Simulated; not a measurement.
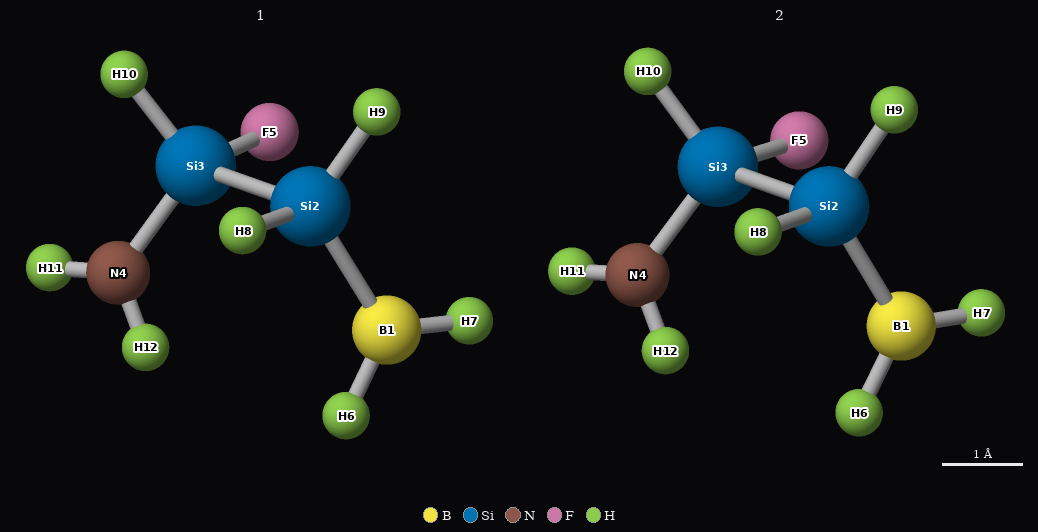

Two geometries of BSi2NH7F, drawn at one scale. One is the start of a relaxation, the other its converged end. Style: ball-and-stick. Shown from a free direction.

Computed with RKS PBE0-D4/def2-TZVP. Set-up: force threshold 0.005 eV/Å; at most 150 steps.

Q: Which geometry has the lower energy?

A: Structure 1 is the relaxed one. The start comes from PBE-D4/def2-SVP. After 11 accepted moves (12 points after the start) the energy has fallen by 7.50 kJ/mol. Largest force component: 0.84 eV/Å at the start, 0.0043 eV/Å at the end. The line search rejected the trial step at point 9 of the run, counted from 0. H7 moves most after the best rigid fit: 0.20 Å. By element the largest moves are H 0.20 Å, F 0.17 Å, B 0.10 Å, Si 0.08 Å, N 0.07 Å. Near-neighbour distances that change, for instance: Si3–F5 1.655 → 1.611 Å, Si3–N4 1.724 → 1.699 Å, B1–H6 1.219 → 1.197 Å, B1–H7 1.215 → 1.194 Å. Among the angles between lasting bonds that change: B1–Si2–Si3 94.7° → 100.6°, B1–Si2–H8 117.5° → 114.6°. The run took 50 s on 4 threads of Arm Neoverse V1, on a shared host.
